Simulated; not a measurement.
# Single-point calculation, with input and output: EuS

System: EuS (Fm-3m, 2 atoms in the cell).
Method: DFT, r2SCAN, plane waves, PAW, spin-polarised.

The structure was built on a prototype by a generator; it need not be a known phase. Figures and captions count atoms from 1; the log counts them from 0 in places.

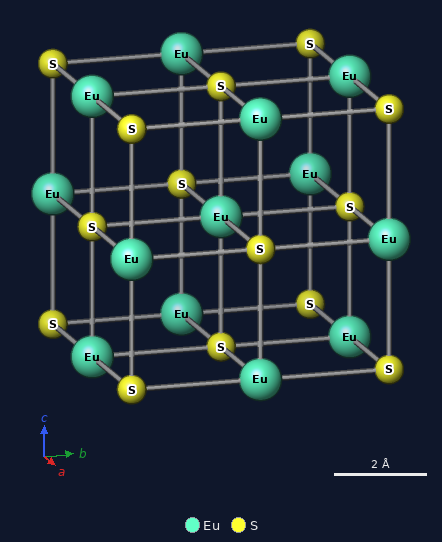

Fig. 1: The structure (ball-and-stick view of the cell 4 times as large as that of the calculation, set on its symmetry axes, seen slightly off an axis). Near neighbours in the crystal (not all of them lie inside the picture): Eu has 6 S at 2.94 Å; S has 6 Eu at 2.94 Å.

Results in brief:

- outcome: converged
- space group (tolerance 0.01 Å): Fm-3m (225)
- electrons treated: 23
- free energy: −9690.9509 eV
- Fermi energy: 10.828 eV
- net moment of the cell: 6.99 μB
- integrated absolute moment: 7.14 μB
- pressure: 0.00 GPa
- largest force (length of the vector): under 0.001 eV/Å
- hardware: 2 threads of Arm Neoverse V2, 24 GiB of memory available, shared host
- wall time: 12 s (CPU time 22 s)
- peak memory: 0.55 GiB

Remarks:

Settings chosen away from the usual ones: magnetization = {"spin_polarized": true}. The program warns: the state was not tested for a lower one.

Input file:
```yaml
crystal:
  lattice:
    - [0.0, 2.936676352, 2.936676352]
    - [2.936676352, 0.0, 2.936676352]
    - [2.936676352, 2.936676352, 0.0]
  atoms:
    - { symbol: Eu, position: [0.5, 0.5, 0.5], spin: 7.0 }
    - { symbol: S, position: [0.0, 0.0, 0.0] }
basis:
  ecutwfc: 500
  ecutrho_ratio: 4
kpoints:
  mp_grid: { grid: [10, 10, 10] }
hamiltonian:
  xc: r2scan
scf:
  occupations: { method: gaussian, width: 0.05 }
output:
  forces: true
  stress: true
  write_density: true
  write_potential: true
  elf: true
  volumetric_format: npy
magnetization:
  spin_polarized: true
```

Launch command:
```bash
dft run input.yaml --threads 2 --pin off --max-ram 2662MiB --backend cpu --events-out ev --progress --plain --runs-dir out
```

What the program printed:
```
Engine: dft, aarch64-unknown-linux-gnu
Pseudopotentials: kind: paw
Pseudopotential: Eu, paw, valence charge 17, recommended cutoff 500 eV (meta_gga), Eu.paw
Pseudopotential: S, paw, valence charge 6, recommended cutoff 500 eV (meta_gga), S.paw
Functional definition: r2SCAN
  parameter k0 = 0.174
  parameter k1 = 0.065
  parameter a1 = 4.9479
  exchange = r2scan_x(k0 = k0, k1 = k1, a1 = a1)
  correlation = r2scan_c
Crystal: 2 atoms, lattice volume = 50.652 Å³
Basis set: ecut = 500 eV, 1243 PW (Γ), exchange–correlation on 128×128×128 points (64 copies of the dense FFT grid, shifted against one another)
Bands: 19, of which v1, the nominal top of the filled ones, is band 12 counted from 1 (11 counted from 0)
Symmetry: 48 space group operations
Space group: Fm-3m (ITA 225), of the structure as read, at distance tolerance 3.7e-5 Å
Magnetic group: BNS 225.116 (UNI 1618), of the structure as read, at distance tolerance 3.7e-5 Å
k-points: 47 of 1000
Non-local potential: Eu, projectors of the file, l = 0: 3, l = 1: 2, l = 2: 2, l = 3: 3
Non-local potential: S, projectors of the file, l = 0: 2, l = 1: 2, l = 2: 2
PAW form: soft (Blöchl's): semilocal exchange-correlation on the pseudo side does not see the compensation charge
PAW frozen core: Eu, regenerated for the run's functional (the file was generated under x = pbe(κ = 0.804, μ = 0.2195149727645171), c = pbe(β = 0.06672455060314922))
PAW frozen core: S, regenerated for the run's functional (the file was generated under x = pbe(κ = 0.804, μ = 0.2195149727645171), c = pbe(β = 0.06672455060314922))
PAW one-centre angular grid: Eu, 2702 points (default); XC on 160 Gauss nodes
PAW one-centre angular grid: S, 302 points (default); XC on 160 Gauss nodes
Initial density: superposition of atomic densities (chi_scale 0.1, normalization cell)
Starting moments: Σ|m| = 7 μB on 1 of 2 sites
Initial wavefunctions: pseudopotential atomic-orbital guess
Functional: x = r2scan, c = r2scan; τ floored in thin density (d = 2e-4 eV/Å³)
SCF iter   1: F=—  HF=-9689.828911 eV  |F-HF|=—  |Δ(HF+E_count)|=         —  Δρ=4.37e-2 (↑4.37e-2 ↓2.53e-2)  dr2=9.40e-1  dr2_τ=6.77e-3  dr2_m=4.30e-1  M=6.836 μB ∫|m|=6.944 μB  β_m=1.00  ethr=3.10e-3  ⟨swp⟩=6.0  Hψ=8660  notcnv=0
Mixer restart at iter 1: flushing history
preconditioner: auto → Kerker (q_TF=auto, 2.392 Å⁻¹)  [metal: Δε(μ)=0.017 eV  Ē_g=13.308 eV  σ=0.050 eV  W_gap=0.19  n_scr=14 (ndim 8)  ℏωp=23.9 eV  f_vac=0.000  D(μ)=3.80/eV (n_scr^D=50)]
spin=Collinear: Kerker preconditioning applied to the charge; magnetization (m = ρ↑ − ρ↓) channel mixes plain (no charge-response kernel on spin).
SCF iter   2: F=—  HF=-9690.151533 eV  |F-HF|=—  |Δ(HF+E_count)|=   3.23e-1  Δρ=1.43e-2 (↑1.43e-2 ↓1.27e-2)  dr2=5.11e-1  dr2_τ=5.83e-3  dr2_m=2.43e-3  M=6.820 μB ∫|m|=6.948 μB  β_m=1.00  ethr=3.10e-3  ⟨swp⟩=2.0  Hψ=3850  notcnv=0  defer=96  κ⁻¹=1.0e0(r=1)
SCF iter   3: F=—  HF=-9690.401801 eV  |F-HF|=—  |Δ(HF+E_count)|=   2.50e-1  Δρ=9.92e-3 (↑9.92e-3 ↓9.53e-3)  dr2=2.60e-1  dr2_τ=1.09e-3  dr2_m=4.14e-4  M=6.856 μB ∫|m|=6.990 μB  β_m=1.00  ethr=2.22e-3  ⟨swp⟩=2.4  Hψ=2782  notcnv=0  defer=96  κ⁻¹=9.5e-2(r=2)
SCF iter   4: F=—  HF=-9690.761807 eV  |F-HF|=—  |Δ(HF+E_count)|=         —  Δρ=6.40e-3 (↑6.40e-3 ↓4.32e-3)  dr2=6.62e-2  dr2_τ=3.00e-4  dr2_m=1.22e-3  M=6.946 μB ∫|m|=7.100 μB  β_m=1.00  ethr=1.13e-3  ⟨swp⟩=3.1  Hψ=4188  notcnv=0  defer=97
Mixer restart at iter 4: flushing history
SCF iter   5: F=—  HF=-9690.808264 eV  |F-HF|=—  |Δ(HF+E_count)|=   4.65e-2  Δρ=6.39e-3 (↑6.39e-3 ↓4.21e-3)  dr2=6.69e-2  dr2_τ=3.42e-4  dr2_m=9.04e-4  M=6.967 μB ∫|m|=7.121 μB  β_m=1.00  ethr=2.88e-4  ⟨swp⟩=2.1  Hψ=2544  notcnv=0  defer=100  κ⁻¹=1.0e0(r=1)
SCF iter   6: F=—  HF=-9690.827572 eV  |F-HF|=—  |Δ(HF+E_count)|=   1.93e-2  Δρ=6.07e-3 (↑6.07e-3 ↓4.15e-3)  dr2=6.33e-2  dr2_τ=3.49e-4  dr2_m=6.72e-4  M=6.973 μB ∫|m|=7.127 μB  β_m=1.00  ethr=2.88e-4  ⟨swp⟩=1.5  Hψ=2060  notcnv=0  defer=100  κ⁻¹=3.9e-2(r=2)
SCF iter   7: F=—  HF=-9690.949667 eV  |F-HF|=—  |Δ(HF+E_count)|=   1.22e-1  Δρ=2.48e-3 (↑2.48e-3 ↓1.80e-3)  dr2=5.13e-3  dr2_τ=1.24e-4  dr2_m=1.28e-3  M=6.996 μB ∫|m|=7.153 μB  β_m=1.00  ethr=2.75e-4  ⟨swp⟩=3.9  Hψ=4313  notcnv=0  defer=100  κ⁻¹=2.1e-4(r=3)
SCF iter   8: F=—  HF=-9690.949794 eV  |F-HF|=—  |Δ(HF+E_count)|=   1.27e-4  Δρ=2.08e-3 (↑2.08e-3 ↓1.22e-3)  dr2=4.73e-3  dr2_τ=2.64e-5  dr2_m=7.76e-4  M=6.995 μB ∫|m|=7.146 μB  β_m=1.00  ethr=2.23e-5  ⟨swp⟩=2.3  Hψ=3821  notcnv=0  defer=117  κ⁻¹=1.5e-4(r=4)
SCF iter   9: F=—  HF=-9690.946705 eV  |F-HF|=—  |Δ(HF+E_count)|=   3.09e-3  Δρ=9.77e-4 (↑7.72e-4 ↓9.77e-4)  dr2=1.39e-3  dr2_τ=1.56e-5  dr2_m=2.12e-5  M=6.997 μB ∫|m|=7.146 μB  β_m=1.00  ethr=2.06e-5  ⟨swp⟩=2.5  Hψ=3604  notcnv=0  defer=119  κ⁻¹=1.3e-4(r=5)
SCF iter  10: F=—  HF=-9690.949182 eV  |F-HF|=—  |Δ(HF+E_count)|=   2.48e-3  Δρ=8.13e-4 (↑8.13e-4 ↓4.39e-4)  dr2=5.09e-4  dr2_τ=2.63e-6  dr2_m=4.08e-5  M=6.996 μB ∫|m|=7.144 μB  β_m=1.00  ethr=6.05e-6  ⟨swp⟩=2.0  Hψ=3077  notcnv=0  defer=119  κ⁻¹=1.2e-4(r=6)
SCF iter  11: F=—  HF=-9690.950194 eV  |F-HF|=—  |Δ(HF+E_count)|=   1.01e-3  Δρ=7.78e-4 (↑7.78e-4 ↓1.96e-4)  dr2=3.47e-4  dr2_τ=1.06e-6  dr2_m=6.57e-5  M=6.995 μB ∫|m|=7.145 μB  β_m=1.00  ethr=2.21e-6  ⟨swp⟩=2.3  Hψ=2872  notcnv=0  defer=119  κ⁻¹=9.7e-5(r=7)
SCF iter  12: F=—  HF=-9690.950851 eV  |F-HF|=—  |Δ(HF+E_count)|=   6.57e-4  Δρ=2.80e-4 (↑2.80e-4 ↓8.58e-5)  dr2=4.32e-5  dr2_τ=2.64e-7  dr2_m=9.06e-6  M=6.995 μB ∫|m|=7.145 μB  β_m=1.00  ethr=1.51e-6  ⟨swp⟩=2.0  Hψ=3253  notcnv=0  defer=120  κ⁻¹=2.4e-5(r=8)
SCF iter  13: F=—  HF=-9690.950928 eV  |F-HF|=—  |Δ(HF+E_count)|=   7.62e-5  Δρ=1.43e-4 (↑1.43e-4 ↓4.98e-5)  dr2=1.10e-5  dr2_τ=9.77e-8  dr2_m=2.67e-6  M=6.994 μB ∫|m|=7.144 μB  β_m=1.00  ethr=1.88e-7  ⟨swp⟩=2.0  Hψ=3220  notcnv=0  defer=120  κ⁻¹=6.5e-6(r=8)
SCF iter  14: F=—  HF=-9690.950939 eV  |F-HF|=—  |Δ(HF+E_count)|=   1.15e-5  Δρ=2.47e-5 (↑2.47e-5 ↓1.84e-5)  dr2=5.69e-7  dr2_τ=1.24e-8  dr2_m=4.37e-8  M=6.994 μB ∫|m|=7.144 μB  β_m=1.00  ethr=4.78e-8  ⟨swp⟩=2.0  Hψ=2866  notcnv=0  defer=120  κ⁻¹=2.8e-6(r=8)
SCF iter  15: F=—  HF=-9690.950940 eV  |F-HF|=—  |Δ(HF+E_count)|=   5.83e-7  Δρ=9.68e-6 (↑7.72e-6 ↓9.68e-6)  dr2=6.47e-8  dr2_τ=2.24e-9  dr2_m=4.05e-9  M=6.994 μB ∫|m|=7.144 μB  β_m=1.00  ethr=2.47e-9  ⟨swp⟩=2.0  Hψ=2705  notcnv=0  defer=120  κ⁻¹=3.5e-6(r=8)
SCF iter  16: F=-9690.950940 eV  HF=-9690.950940 eV  |F-HF|=1.75e-8  |Δ(HF+E_count)|=   3.41e-7  Δρ=7.49e-6 (↑7.49e-6 ↓4.89e-6)  dr2=4.84e-8  dr2_τ=8.91e-10  dr2_m=5.78e-9  M=6.994 μB ∫|m|=7.144 μB  ethr=2.81e-10  ⟨swp⟩=10.3  Hψ=11918  notcnv=0
SCF 1 converged in 16 iterations: F = -9690.950940 eV  dr2 = 4.84e-8
  greatest PAW one-centre occupation: 0.997 electrons in one spin orbital (limit 2), on the Eu atom at site 0 (counted from 0), in its partial waves of l = 0
```

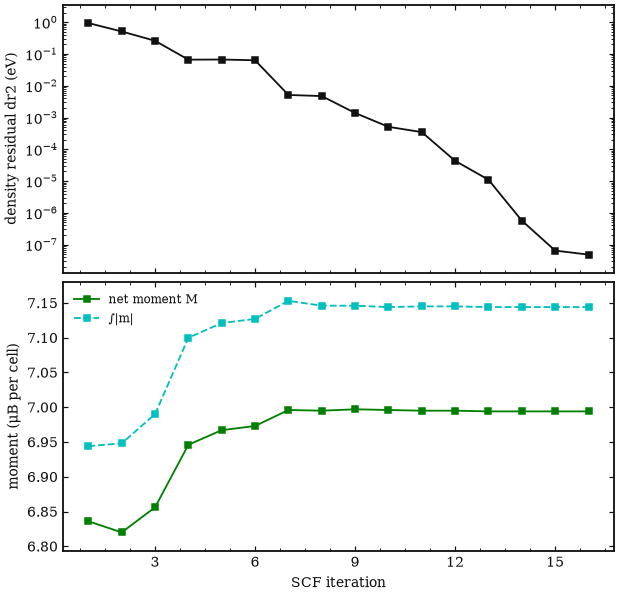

Fig. 2: Convergence of the self-consistent field: density residual dr2 and magnetic moment against the SCF iteration. The residual falls almost steadily, with no more than small rises. The net moment goes from 6.8 to 7.0 μB per cell.

```
this state was not tested for a lower state beside it, because the mixer in use, unlike msr1, does not test its closes by its own steps (another_mixer; see scf.mixing.algorithm and scf.lower_state_search)
SCF converged after 16 iterations
Magnetization: 6.9944 μB (14.9972 up, 8.0028 down)
Absolute magnetization: 7.1441 μB (∫|ρ↑−ρ↓|, with the PAW one-centre terms)
Spin contamination: 0.0144 ħ² per cell (⟨S²⟩ above its minimum at these occupations)
Per-site moments (μB) at R_I (Å): [(6.791945081865601, 1.2113789952), (-0.06773511436911944, 1.2113789952)]
Free energy (F): -9690.950940 eV
Harris-Foulkes:  -9690.950940 eV  (|F-HF|=1.75e-8)
Internal energy: -9690.950281 eV  (E = F + TS)
E sigma→0 (E₀):  -9690.950611 eV
Entropy (-TS):   -0.000659 eV (-0.329 meV/atom)
Fermi energy:    10.828165 eV
--- Per-component energies (eV) ---
  E_band       = -4.868356
  E_kinetic    = 460.838861
  E_local      = -2107.624104  (includes V_loc(G=0)·N_el)
  E_nonlocal   = 499.992431
  E_hartree    = 836.297147
  E_xc         = -264.793985
  E_vxc        = -322.631866  (∫ρ·V_xc dr)
  E_paw        = -7016.711397  (= ΣΔE_a)
  E_vpaw       = -225.523314  (= ΣTr[D̂ρ^β])
  E_aug_tail   = 0.000001  (compensation charges beyond the density's cutoff)
  E_vtau       = 17.477808  (kinetic-family band-sum trace: ∫τ·v_τ [+ j·A + Jᵃ·Aᵃ] dr)
  E_ewald      = -2099.120212
  E_core_change = 0.170977  (= ΣΔE_core)
  E_smearing   = -0.000659  (= −TS)
  E_closure    = -0.000000  (closes the sum)
  Σ components = -9690.950940   (vs F -9690.950940, Δ=0.00e0)
--- Forces (eV/Å), atoms counted from 1 ---
  atom   1  Eu     0.00000000    -0.00000000     0.00000000
  atom   2  S     -0.00000000     0.00000000     0.00000000
  max |Σ_I F_I| component: 9.56e-29 eV/Å
--- Stress (GPa, compression-positive) ---
        0.000384       0.000000       0.000000
        0.000000       0.000384      -0.000000
       -0.000000      -0.000000       0.000384
  P = ⅓ Tr σ = 0.0004 GPa (0.004 kbar)
--- Band table (eV; the first three rows and the last of 94) ---
  k-point 0 ↑: bands = ["-31.9372", "-10.0435", "-10.0435", "-10.0435", "-3.4200", "7.8125", "7.8125", "7.8125", "10.4039", "10.5519", "10.5519", "10.5519", "10.9154", "10.9154", "10.9154", "12.0968", "12.0968", "12.0968", "12.4258"]
  k-point 1 ↑: bands = ["-31.9357", "-10.0848", "-10.0461", "-10.0461", "-3.3305", "7.4510", "7.6704", "7.6704", "10.3994", "10.5306", "10.5306", "10.5523", "10.7788", "10.8089", "10.8089", "12.2077", "12.3059", "12.3059", "12.9510"]
  k-point 2 ↑: bands = ["-31.9316", "-10.1893", "-10.0526", "-10.0526", "-3.0945", "6.6685", "7.3381", "7.3381", "10.3892", "10.4868", "10.4868", "10.5536", "10.6371", "10.6612", "10.6612", "12.4313", "12.8375", "12.8375", "14.0867"]
  k-point 46 ↓: bands = ["-28.2438", "-7.6860", "-7.6181", "-7.6131", "-2.7799", "6.6799", "6.9945", "7.1918", "12.6009", "14.2793", "15.7896", "16.3010", "16.6418", "16.6896", "16.8737", "17.0273", "17.0873", "17.1143", "17.1231"]
```

File rho_z.tsv:
```
# z_ang	rho[e/angstrom^3]	rho_spin[e/angstrom^3]
# format = dft-planar-average/11
# lattice	0.000000000	2.936676352	2.936676352
# lattice	2.936676352	0.000000000	2.936676352
# lattice	2.936676352	2.936676352	0.000000000
# sites	2
# site	63	2.936676352	2.936676352	2.936676352
# site	16	0.000000000	0.000000000	0.000000000
0.000000	2.862104e-1	9.178351e-4
0.129784	2.869786e-1	1.003088e-3
0.259568	2.880401e-1	1.309813e-3
0.389352	2.866068e-1	1.974995e-3
0.519136	2.806133e-1	3.206188e-3
0.648920	2.709383e-1	5.295544e-3
0.778704	2.622692e-1	8.674773e-3
0.908488	2.622093e-1	1.408740e-2
1.038272	2.792358e-1	2.311769e-2
1.168056	3.205306e-1	3.942811e-2
1.297840	3.903953e-1	7.032992e-2
1.427624	4.892417e-1	1.265065e-1
1.557408	6.123863e-1	2.169493e-1
1.687192	7.479766e-1	3.393063e-1
1.816976	8.754415e-1	4.719719e-1
1.946760	9.681348e-1	5.770917e-1
2.076544	1.002260e0	6.173501e-1
2.206328	9.681348e-1	5.770917e-1
2.336112	8.754415e-1	4.719719e-1
2.465896	7.479766e-1	3.393063e-1
2.595680	6.123863e-1	2.169493e-1
2.725464	4.892417e-1	1.265065e-1
2.855248	3.903953e-1	7.032992e-2
2.985032	3.205306e-1	3.942811e-2
3.114816	2.792358e-1	2.311769e-2
3.244600	2.622093e-1	1.408740e-2
3.374384	2.622692e-1	8.674773e-3
3.504168	2.709383e-1	5.295544e-3
3.633952	2.806133e-1	3.206188e-3
3.763736	2.866068e-1	1.974995e-3
3.893520	2.880401e-1	1.309813e-3
4.023304	2.869786e-1	1.003088e-3
```

File v_z.tsv:
```
# z_ang	v_es[eV]	v_tot_up[eV]	v_tot_dn[eV]
# format = dft-planar-average/11
# xc	r2scan
# density_cutoff_ev	2000
# datasets	Eu=:simpson_from_first_knot:soft:shift=0	S=:simpson_from_first_knot:soft:shift=0
# lattice	0.000000000	2.936676352	2.936676352
# lattice	2.936676352	0.000000000	2.936676352
# lattice	2.936676352	2.936676352	0.000000000
# sites	2
# site	63	2.936676352	2.936676352	2.936676352
# site	16	0.000000000	0.000000000	0.000000000
0.000000	6.128470e0	-4.474593e0	-4.339832e0
0.129784	6.147679e0	-4.408573e0	-4.262642e0
0.259568	6.219378e0	-4.185529e0	-4.054371e0
0.389352	6.385296e0	-3.823659e0	-3.678784e0
0.519136	6.693730e0	-3.360840e0	-3.103639e0
0.648920	7.130043e0	-2.809785e0	-2.467371e0
0.778704	7.556215e0	-2.335071e0	-1.998276e0
0.908488	7.735325e0	-2.201882e0	-1.894898e0
1.038272	7.473296e0	-2.581407e0	-2.224580e0
1.168056	6.769689e0	-3.492352e0	-3.016471e0
1.297840	5.781080e0	-4.716405e0	-4.245526e0
1.427624	4.671029e0	-5.992187e0	-5.603533e0
1.557408	3.564418e0	-7.254722e0	-6.809848e0
1.687192	2.572116e0	-8.374805e0	-7.840070e0
1.816976	1.785698e0	-9.166871e0	-8.616759e0
1.946760	1.279096e0	-9.658276e0	-9.048252e0
2.076544	1.103657e0	-9.847544e0	-9.179000e0
2.206328	1.279096e0	-9.658276e0	-9.048252e0
2.336112	1.785698e0	-9.166871e0	-8.616759e0
2.465896	2.572116e0	-8.374805e0	-7.840070e0
2.595680	3.564418e0	-7.254722e0	-6.809848e0
2.725464	4.671029e0	-5.992187e0	-5.603533e0
2.855248	5.781080e0	-4.716405e0	-4.245526e0
2.985032	6.769689e0	-3.492352e0	-3.016471e0
3.114816	7.473296e0	-2.581407e0	-2.224580e0
3.244600	7.735325e0	-2.201882e0	-1.894898e0
3.374384	7.556215e0	-2.335071e0	-1.998276e0
3.504168	7.130043e0	-2.809785e0	-2.467371e0
3.633952	6.693730e0	-3.360840e0	-3.103639e0
3.763736	6.385296e0	-3.823659e0	-3.678784e0
3.893520	6.219378e0	-4.185529e0	-4.054371e0
4.023304	6.147679e0	-4.408573e0	-4.262642e0
```

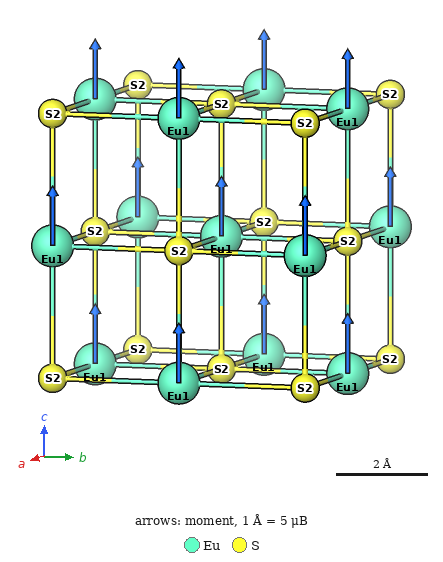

Fig. 3: Magnetic moments of the sites as blue arrows (ball-and-stick view of the cell 4 times as large as that of the calculation, set on its symmetry axes, seen slightly off an axis; atoms are numbered from 1 in the order of the input); small moments hardly show. The run is collinear, so the axis drawn is arbitrary. Site moments: Eu1 (6.79 μB); S2 (−0.07 μB). They are counted near the atoms and needn't add up to the moment of the cell.

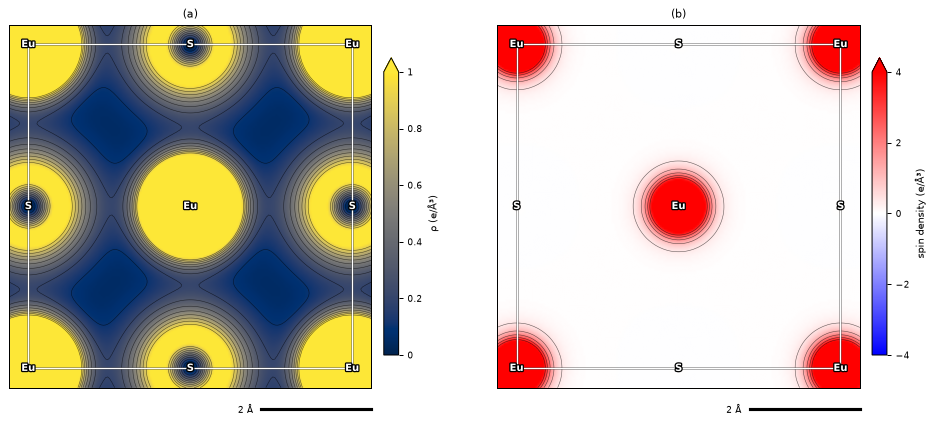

Fig. 4: (a) valence pseudo-density; (b) magnetisation density (up minus down) on the (001) plane of the conventional cell. Atoms in the plane: Eu and S. Eu–S (2.94 Å): the density is about 0.21 e/Å³ at the midpoint. Away from the nuclei the density in this plane falls to 0.05 e/Å³ at its lowest. The cell of the calculation (2 atoms) carries 7.0 μB net. The fields are those of the smooth PAW valence density.

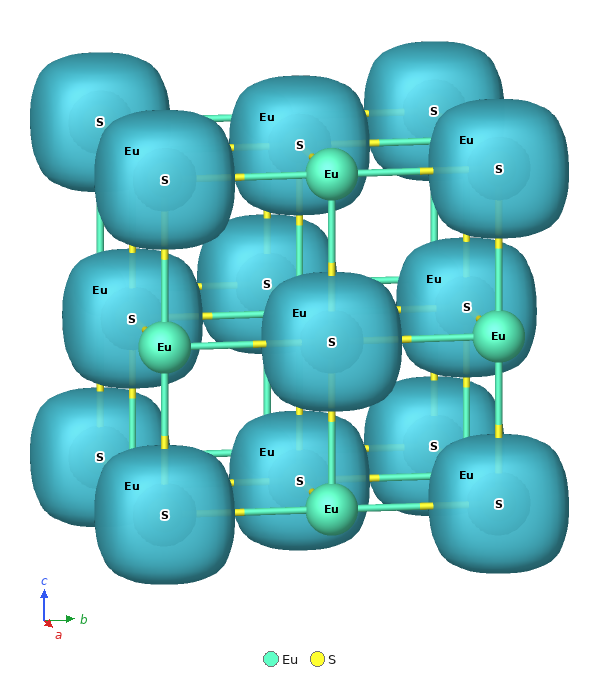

Fig. 5: Isosurface of the ELF at 0.7 (cyan), seen slightly off an axis. Core shells and regions of very low density are left out. Sticks mark near contacts. The outline is the cell set on symmetry axes. Along the contacts the grid gives the following. Eu–S (2.94 Å): the ELF peaks at about 0.85 in the valence shell of S, 0.8 Å from its nucleus, and drops to about 0.10 between the two atoms; a polar contact without a shared pair, in a metal.
